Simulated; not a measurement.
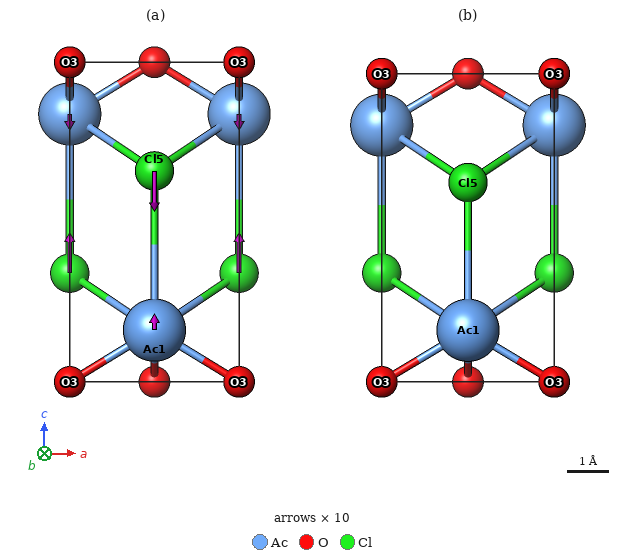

The structure of a crystal of AcClO (built on the PbFCl type) (coarse preliminary run) before (left) and after (right) a relaxation, at one scale. The purple arrows give the displacements (the part carried along by the change of the cell is left out), magnified 10 times.

Style: ball-and-stick. Shown: the cell of the calculation, along the b axis.

Case: volume 22.927 Å^3/atom.

Level of theory: DFT PBEsol, scalar-relativistic, plane waves, PAW.

The input:
```yaml
crystal:
  lattice:
    - [4.1773985324, 0.0, 0.0]
    - [0.0, 4.1773985324, 0.0]
    - [0.0, 0.0, 7.8829142473]
  atoms:
    - { symbol: Ac, position: [0.5, 0.0, 0.1617663964] }
    - { symbol: Ac, position: [0.0, 0.5, 0.8382336036] }
    - { symbol: O, position: [0.0, 0.0, 0.0] }
    - { symbol: O, position: [0.5, 0.5, 0.0] }
    - { symbol: Cl, position: [0.5, 0.0, 0.660057313] }
    - { symbol: Cl, position: [0.0, 0.5, 0.339942687] }
basis:
  ecutwfc: 600
  ecutrho_ratio: 5
kpoints:
  mp_grid: { grid: [4, 4, 4] }
hamiltonian:
  xc: pbesol
scf:
  occupations: { method: gaussian, width: 0.05 }
output:
  forces: true
  stress: true
  eigenvalues: true
relax:
  f_tol: 0.01
  max_steps: 40
  cell: { stress_tol: 0.1, fix: [volume] }
```

Run as
```bash
dft run input.yaml --threads 4 --pin off --max-ram 8192MiB --backend cpu --events-out ev --progress --plain --runs-dir out
```

### Summarise the run.

Over 5 accepted moves (7 points after the start) the energy falls by 23.9 meV per cell of the calculation. The largest force component goes from 0.3 to 0.0015 eV/Å. The pressure goes from −1.57 to −4.20 GPa. The line search rejected the trial step at point 1 of the run. At 1 point the geometry stayed and the basis and grid were re-selected for the new cell (energy shift of 0.1 meV per cell of the calculation at most each time). The largest moves relative to the cell, 0.10 Å, are those of Cl5 and Cl6. Cl6 goes along +c. Largest moves by element: Cl 0.10 Å, Ac 0.04 Å. O stays in place. The drawn cell changes at constant volume: a = b 4.177 → 4.254 Å (+1.8 %), c 7.883 → 7.602 Å (−3.6 %). Near-neighbour distances that change, for instance: Ac1–Cl5 3.928 → 3.644 Å, Ac1–Cl6 3.271 → 3.324 Å, Ac1–O3 2.447 → 2.478 Å. The space group stays P4/nmm (No. 129).

Time and hardware: a run of the PBEsol fixed-volume relaxation behind this (6 atoms in its input) needed 32 s (wall time) on 4 threads of Arm Neoverse V1, with a peak memory of 0.87 GiB. The host was shared, so the time is rough. The program was a development build.
